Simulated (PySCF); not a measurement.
# Atomic calculation, with input and output: Ac

System: Ac, configuration 1s2 2s2 2p6 3s2 3p6 3d10 4s2 4p6 4d10 4f14 5s2 5p6 5d10 6s2 6p6 6d1 7s2, multiplicity 2.
Method: unrestricted HF, cc-pVTZ-X2C, spin-free X2C-1e, Gaussian nucleus (PySCF).

## Input
```python
from pyscf import gto, scf, dft, mp, cc
import basis_set_exchange as bse
mol = gto.M(atom="Ac 0 0 0", charge=0, spin=1, symmetry="D2h",
            basis=gto.basis.parse(bse.get_basis("cc-pVTZ-X2C", elements=["Ac"], fmt="nwchem", header=False)),
            nucmod="G")
mf = scf.UHF(mol).sfx2c1e()
mf.irrep_nelec = {'Ag': (13, 13), 'B1g': (4, 3), 'B2g': (3, 3), 'B3g': (3, 3), 'Au': (1, 1), 'B1u': (7, 7), 'B2u': (7, 7), 'B3u': (7, 7)}
mf.kernel()
```

The script is an equivalent of what the driver set up; the driver started from orbitals of its own, so the log can be shorter than this script's would be, and it computed the properties (radii, ⟨L²⟩, response) afterwards. It held the occupations shell by shell, which the script's counts by irreducible representation don't always enforce.

Launched within a batch (the task file carries these settings):
```bash
OMP_NUM_THREADS=2 python <driver script> TASK.json OUT
```

## The program's output (extracts)
```
damping factor = 0
level_shift factor = 0
DIIS = <class 'pyscf.scf.diis.CDIIS'>
diis_start_cycle = 1
diis_space = 10
diis_damp = 0
SCF conv_tol = 1e-09
SCF conv_tol_grad = None
number electrons alpha = 45  beta = 44
cycle= 1 E= -25701.2697860482  delta_E= -0.00352  |g|= 0.0199  |ddm|= 0.0946
cycle= 2 E= -25701.2707492864  delta_E= -0.000963  |g|= 0.0115  |ddm|= 0.0557
cycle= 3 E= -25701.2716293869  delta_E= -0.00088  |g|= 0.0085  |ddm|= 0.0691
cycle= 4 E= -25701.2724203023  delta_E= -0.000791  |g|= 0.00718  |ddm|= 0.0754
cycle= 5 E= -25701.2732921832  delta_E= -0.000872  |g|= 0.00548  |ddm|= 0.105
cycle= 6 E= -25701.274074836  delta_E= -0.000783  |g|= 0.00213  |ddm|= 0.182
cycle= 7 E= -25701.2741003909  delta_E= -2.56e-05  |g|= 0.000825  |ddm|= 0.0211
cycle= 8 E= -25701.2741048935  delta_E= -4.5e-06  |g|= 0.000267  |ddm|= 0.0109
cycle= 9 E= -25701.2741053635  delta_E= -4.7e-07  |g|= 8.73e-05  |ddm|= 0.00349
cycle= 10 E= -25701.274105402  delta_E= -3.85e-08  |g|= 3.05e-05  |ddm|= 0.000886
cycle= 11 E= -25701.2741054067  delta_E= -4.61e-09  |g|= 9.43e-06  |ddm|= 0.000436
cycle= 12 E= -25701.2741054071  delta_E= -4.87e-10  |g|= 4.38e-06  |ddm|= 0.000129
converged SCF energy = -25701.2741054071  <S^2> = 1.0463188  2S+1 = 2.27712
```

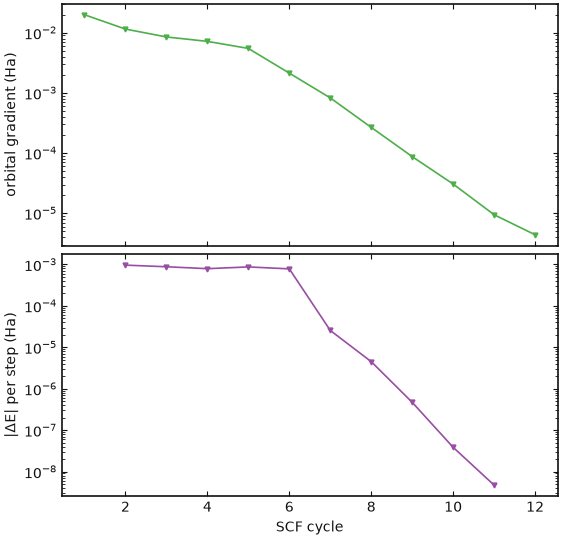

Figure 1. Convergence: orbital gradient and change of the energy from step to step (the smallest changes aren't drawn) against the SCF cycle. The residual falls at every step. It goes from 0.020 to 4.4×10⁻⁶ in 12 steps.

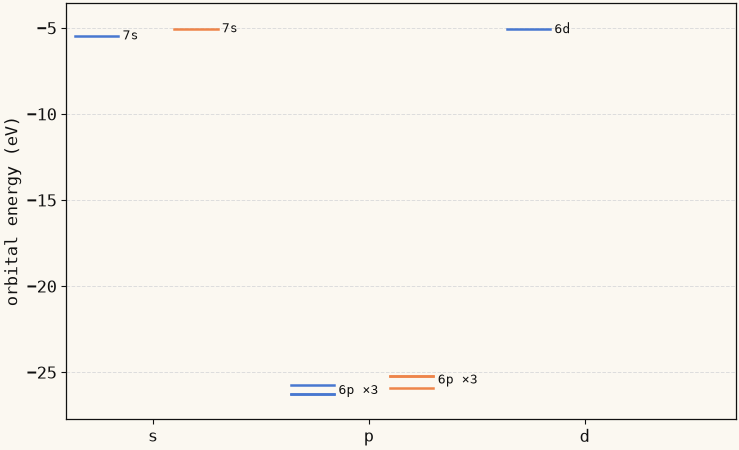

Figure 2. Orbital energies of the mean field, from the top down to −26.2 eV, by angular momentum, α spin at the left of each column and β at the right; ×n counts the orbitals under one label. The highest filled orbital is 7s β at −5.06 eV, the lowest empty one p β at 0.321 eV.

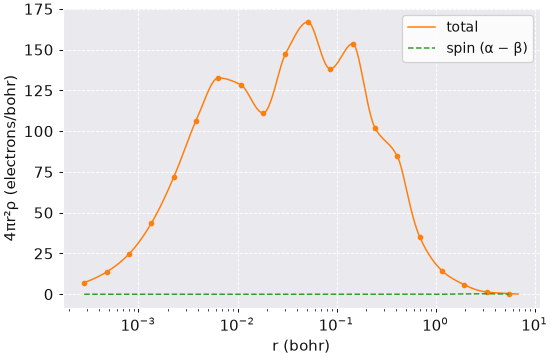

Figure 3. Spherically averaged radial density 4πr²ρ of the mean field and its spin part; markers are the stored points, which are sparse, and the line is a monotone interpolation between them. The largest stored value is 167 electrons/bohr at r = 0.051 bohr. Root-mean-square radii of the shells: 5p 0.852, 5d 1.02, 6s 1.72, 6p 2.10, 6d 3.78, 7s 4.82 bohr.

## Key numbers

- outcome: converged
- total energy: −25701.2741 hartree
- ⟨S²⟩: 1.046
- ⟨L²⟩: 7.05
- SCF iterations: 12
- hardware: 2 threads of Intel Xeon, 15 GiB of memory available, shared host
- wall time: 11 s (CPU time 18 s)

## Notes

Radii and densities are those of the two-component orbitals, without the picture-change correction, so the innermost s shells come out slightly too small (about 1 % for 1s near Z = 40, more for heavier atoms). ⟨S²⟩ is 1.05 where a pure state of this multiplicity has 0.75, so the determinant is spin-contaminated. ⟨L²⟩ departs from that of the intended term, so the determinant mixes terms.
